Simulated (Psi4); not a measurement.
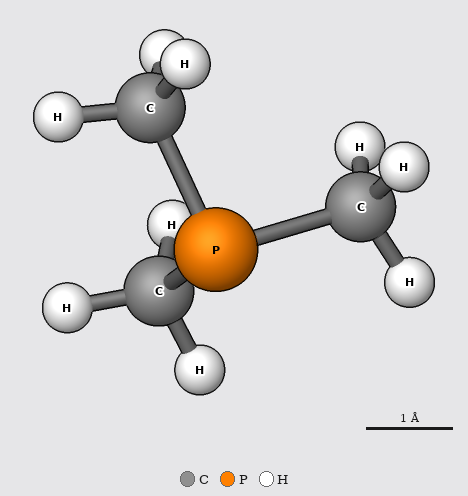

The input geometry (ball-and-stick view, seen at a tilt). Bond lengths as drawn: C–H 1.09 Å and C–P 1.84 Å.

**Single-point calculation, with input and output: C₃H₉P (charge −1) (part 1 of 2)**

The run: single-point calculation of C₃H₉P, charge −1, multiplicity 2. Method and program: CCSD(T)/6-31G*, UHF (Psi4 1.11).

The geometry is that of the parent species in another charge or spin state. The geometry comes from this level: PBE0-D4/def2-TZVP.

Input (calc.in)
```
memory 1.6 GB

molecule system {
  -1 2
  C     -0.507790     1.424650    -0.580040
  P      0.643680    -0.007310    -0.657580
  C      1.189840    -0.047290     1.098130
  C     -0.581430    -1.378500    -0.620880
  H     -1.049120     1.509250    -1.524840
  H      0.063540     2.345260    -0.442500
  H     -1.231580     1.332100     0.235540
  H      0.346870    -0.034330     1.795870
  H      1.781570    -0.947920     1.275770
  H      1.829630     0.814300     1.301040
  H     -0.059240    -2.331710    -0.513300
  H     -1.127530    -1.405300    -1.566340
  H     -1.298440    -1.273200     0.199130
  symmetry c1
}

set {
  reference uhf
  puream true
  scf_type pk
  num_frozen_docc 8
  maxiter 100
}

result, w = energy('ccsd(t)/6-31G*', return_wfn=True)
print_variables()
```

Machine: 1 thread of AMD EPYC (Zen 5), 16 GiB of memory available, shared host.

Launch command:
```bash
psi4 calc.in calc.out -n 1
```

The program's output
```
Psi4 1.11 release

   => Loading Basis Set <=

    Name: 6-31G*
    Role: ORBITAL
    Keyword: BASIS

         ---------------------------------------------------------
                                   SCF
                              UHF Reference
                        1 Threads,   1525 MiB Core
         ---------------------------------------------------------

  ==> Geometry <==

    Molecular point group: c1
    Full point group: C1

    Geometry (in Angstrom), charge = -1, multiplicity = 2:

       Center              X                  Y                   Z               Mass
    ------------   -----------------  -----------------  -----------------  -----------------
         C           -0.775982845224     1.427695362005    -0.306056054112    12.000000000000
         P            0.375487154776    -0.004264637995    -0.383596054112    30.973761998420
         C            0.921647154776    -0.044244637995     1.372113945888    12.000000000000
         C           -0.849622845224    -1.375454637995    -0.346896054112    12.000000000000
         H           -1.317312845224     1.512295362005    -1.250856054112     1.007825032230
         H           -0.204652845224     2.348305362005    -0.168516054112     1.007825032230
         H           -1.499772845224     1.335145362005     0.509523945888     1.007825032230
         H            0.078677154776    -0.031284637995     2.069853945888     1.007825032230
         H            1.513377154776    -0.944874637995     1.549753945888     1.007825032230
         H            1.561437154776     0.817345362005     1.575023945888     1.007825032230
         H           -0.327432845224    -2.328664637995    -0.239316054112     1.007825032230
         H           -1.395722845224    -1.402254637995    -1.292356054112     1.007825032230
         H           -1.566632845224    -1.270154637995     0.473113945888     1.007825032230

  Running in c1 symmetry.

  Rotational constants: A =      0.19464  B =      0.19463  C =      0.12488 [cm^-1]
  Rotational constants: A =   5835.16552  B =   5834.97365  C =   3743.83666 [MHz]
  Nuclear repulsion =  177.948672433602866

  Charge       = -1
  Multiplicity = 2
  Electrons    = 43
  Nalpha       = 22
  Nbeta        = 21

  ==> Algorithm <==

  SCF Algorithm Type is PK.
  DIIS enabled.
  MOM disabled.
  Fractional occupation disabled.
  Guess Type is SAD.
  Energy threshold   = 1.00e-08
  Density threshold  = 1.00e-08
  Integral threshold = 1.00e-12

  ==> Primary Basis <==

  Basis Set: 6-31G*
    Blend: 6-31G*
    Number of shells: 44
    Number of basis functions: 78
    Number of Cartesian functions: 82
    Spherical Harmonics?: true
    Max angular momentum: 2

  ==> Integral Setup <==

  Using in-core PK algorithm.
   Calculation information:
      Number of atoms:                  13
      Number of AO shells:              44
      Number of primitives:            108
      Number of atomic orbitals:        82
      Number of basis functions:        78

      Integral cutoff                 1.00e-12
      Number of threads:                 1

  Performing in-core PK
  Using 9495642 doubles for integral storage.
  We computed 470539 shell quartets total.
  Whereas there are 490545 unique shell quartets.

  ==> DiskJK: Disk-Based J/K Matrices <==

    J tasked:                  Yes
    K tasked:                  Yes
    wK tasked:                  No
    Memory [MiB]:             1144
    Schwarz Cutoff:          1E-12

  Minimum eigenvalue in the overlap matrix is 3.7233867096E-03.
  Reciprocal condition number of the overlap matrix is 7.1809045553E-04.
    Using symmetric orthogonalization.

  ==> Pre-Iterations <==

  SCF Guess: Superposition of Atomic Densities via on-the-fly atomic UHF (no occupation information).

   -------------------------
    Irrep   Nso     Nmo
   -------------------------
     A         78      78
   -------------------------
    Total      78      78
   -------------------------

  ==> Iterations <==

                        Total Energy        Delta E     RMS |[F,P]|

   @UHF iter SAD:  -458.75787388574901   -4.58758e+02   0.00000e+00
   @UHF iter   1:  -459.18540185289197   -4.27528e-01   6.73795e-03 DIIS/ADIIS
   @UHF iter   2:  -459.34962282426449   -1.64221e-01   3.16033e-03 DIIS/ADIIS
   @UHF iter   3:  -459.38313302710759   -3.35102e-02   5.28488e-04 DIIS/ADIIS
   @UHF iter   4:  -459.38565540996439   -2.52238e-03   1.22543e-04 DIIS/ADIIS
   @UHF iter   5:  -459.38586764096584   -2.12231e-04   6.27723e-05 DIIS
   @UHF iter   6:  -459.38596013182752   -9.24909e-05   3.73154e-05 DIIS
   @UHF iter   7:  -459.38600640619671   -4.62744e-05   1.67993e-05 DIIS
   @UHF iter   8:  -459.38601398502635   -7.57883e-06   7.19869e-06 DIIS
   @UHF iter   9:  -459.38601510647874   -1.12145e-06   3.56609e-06 DIIS
   @UHF iter  10:  -459.38601547557874   -3.69100e-07   1.61893e-06 DIIS
   @UHF iter  11:  -459.38601555201728   -7.64385e-08   8.54901e-07 DIIS
   @UHF iter  12:  -459.38601557441336   -2.23961e-08   5.07779e-07 DIIS
   @UHF iter  13:  -459.38601558912723   -1.47139e-08   4.22771e-07 DIIS
   @UHF iter  14:  -459.38601560215136   -1.30241e-08   4.05829e-07 DIIS
   @UHF iter  15:  -459.38601561745617   -1.53048e-08   3.97126e-07 DIIS
   @UHF iter  16:  -459.38601564692328   -2.94671e-08   3.84600e-07 DIIS
   @UHF iter  17:  -459.38601573754005   -9.06168e-08   3.42810e-07 DIIS
   @UHF iter  18:  -459.38601591353745   -1.75997e-07   2.36989e-07 DIIS
   @UHF iter  19:  -459.38601601592984   -1.02392e-07   1.24472e-07 DIIS
   @UHF iter  20:  -459.38601602507748   -9.14764e-09   5.46477e-08 DIIS
   @UHF iter  21:  -459.38601602742830   -2.35082e-09   2.07646e-08 DIIS
   @UHF iter  22:  -459.38601602746468   -3.63798e-11   9.40111e-09 DIIS
  Energy and wave function converged.

  ==> Post-Iterations <==

   @Spin Contamination Metric:   1.412543070E-02
   @S^2 Expected:                7.500000000E-01
   @S^2 Observed:                7.641254307E-01
   @S   Expected:                5.000000000E-01
   @S   Observed:                5.000000000E-01

    Orbital Energies [Eh]
    ---------------------

    Alpha Occupied:

       1A    -79.685522     2A    -11.024290     3A    -11.003928
       4A    -11.003900     5A     -7.230949     6A     -5.128250
       7A     -5.125858     8A     -5.122970     9A     -0.816991
      10A     -0.740606    11A     -0.736698    12A     -0.504889
      13A     -0.402293    14A     -0.389885    15A     -0.381118
      16A     -0.356792    17A     -0.351660    18A     -0.341540
      19A     -0.254168    20A     -0.251891    21A     -0.114898
      22A      0.150600

    Alpha Virtual:

      23A      0.392274    24A      0.400665    25A      0.444429
      26A      0.459744    27A      0.464817    28A      0.493234
      29A      0.497444    30A      0.521156    31A      0.525460
      32A      0.534678    33A      0.542643    34A      0.743943
      35A      0.764671    36A      0.770528    37A      0.842416
      38A      0.845181    39A      0.869863    40A      0.998101
      41A      1.004037    42A      1.014846    43A      1.061499
      44A      1.146784    45A      1.148523    46A      1.245568
      47A      1.253024    48A      1.264870    49A      1.268488
      50A      1.342477    51A      1.344191    52A      1.356370
      53A      1.369529    54A      1.405892    55A      1.409224
      56A      1.410718    57A      1.423791    58A      1.424025
      59A      1.515706    60A      1.519008    61A      1.792343
      62A      1.796062    63A      1.801235    64A      2.151675
      65A      2.184595    66A      2.190804    67A      2.271122
      68A      2.278480    69A      2.320470    70A      2.629848
      71A      2.753390    72A      2.756680    73A      2.770927
      74A      2.795848    75A      2.808401    76A      2.808756
      77A      2.824127    78A      2.828790

    Beta Occupied:

       1A    -79.684217     2A    -11.024273     3A    -10.998106
       4A    -10.998076     5A     -7.229496     6A     -5.125645
       7A     -5.123138     8A     -5.119323     9A     -0.805775
      10A     -0.735024    11A     -0.724389    12A     -0.491694
      13A     -0.397519    14A     -0.380545    15A     -0.375124
      16A     -0.354204    17A     -0.344514    18A     -0.335537
      19A     -0.244141    20A     -0.229609    21A     -0.076487

    Beta Virtual:

      22A      0.397647    23A      0.413273    24A      0.438681
      25A      0.449082    26A      0.465380    27A      0.469607
      28A      0.500072    29A      0.510490    30A      0.531989
      31A      0.539084    32A      0.547124    33A      0.554982
      34A      0.749449    35A      0.774965    36A      0.790466
      37A      0.852036    38A      0.853295    39A      0.873055
      40A      1.013916    41A      1.025578    42A      1.039143
      43A      1.069282    44A      1.150709    45A      1.156181
      46A      1.249490    47A      1.258080    48A      1.279304
      49A      1.279764    50A      1.346578    51A      1.349952
      52A      1.362429    53A      1.373042    54A      1.408891
      55A      1.414055    56A      1.417499    57A      1.426405
      58A      1.428613    59A      1.527794    60A      1.541937
      61A      1.796610    62A      1.802317    63A      1.809171
      64A      2.156090    65A      2.186801    66A      2.198960
      67A      2.276953    68A      2.284453    69A      2.325744
      70A      2.634678    71A      2.756571    72A      2.762669
      73A      2.773492    74A      2.799080    75A      2.812271
      76A      2.814548    77A      2.828168    78A      2.833228

    Final Occupation by Irrep:
              A
    DOCC [    21 ]
    SOCC [     1 ]
    NA   [    22 ]
    NB   [    21 ]

  @UHF Final Energy:  -459.38601602746468

   => Energetics <=

    Nuclear Repulsion Energy =            177.9486724336028658
    One-Electron Energy =                -993.0540418764171591
    Two-Electron Energy =                 355.7193534153496444
    Total Energy =                       -459.3860160274646773

  UHF NO Occupations:
  HONO-2 :   20  A 1.9992738
  HONO-1 :   21  A 1.9944218
  HONO-0 :   22  A 1.0000000
  LUNO+0 :   23  A 0.0055782
  LUNO+1 :   24  A 0.0007262
  LUNO+2 :   25  A 0.0004859
  LUNO+3 :   26  A 0.0000768

Computation Completed

Properties will be evaluated at   0.000000,   0.000000,   0.000000 [a0]

Properties computed using the SCF density matrix

 Multipole Moments:

 ------------------------------------------------------------------------------------
     Multipole            Electronic (a.u.)      Nuclear  (a.u.)        Total (a.u.)
 ------------------------------------------------------------------------------------

 L = 1.  Multiply by 2.5417464519 to convert [e a0] to [Debye]
 Dipole X            :          2.4143657           -3.3060371           -0.8916714
 Dipole Y            :          0.0419739            0.0375398            0.0795137
 Dipole Z            :         -2.5198084            3.3774238            0.8576155
 Magnitude           :                                                    1.2397196

 ------------------------------------------------------------------------------------

	total time  =          2 seconds =       0.03 minutes
 MINTS: Wrapper to libmints.

   Calculation information:
      Number of threads:                 1
      Number of atoms:                  13
      Number of AO shells:              44
      Number of SO shells:              44
      Number of primitives:            108
      Number of atomic orbitals:        82
      Number of basis functions:        78

      Number of irreps:                  1
      Integral cutoff                 1.00e-12
      Number of functions per irrep: [  78 ]

 OEINTS: Overlap, kinetic, potential, dipole, and quadrupole integrals
         stored in file 35.

      Computing two-electron integrals...done
      Computed 4633030 non-zero two-electron integrals.
        Stored in file 33.

	Wfn Parameters:
	--------------------
	Wavefunction         = CCSD_T
	Number of irreps     = 1
	Number of MOs        = 78
	Number of active MOs = 70
	AO-Basis             = NONE
	Semicanonical        = false
	Reference            = UHF
	Print Level          = 1
```

Time and hardware: the Psi4 run behind this (13 atoms in its input) took 66 s (wall time) on one thread of AMD EPYC 9R45 (Zen 5). The machine was shared, so the time is rough.
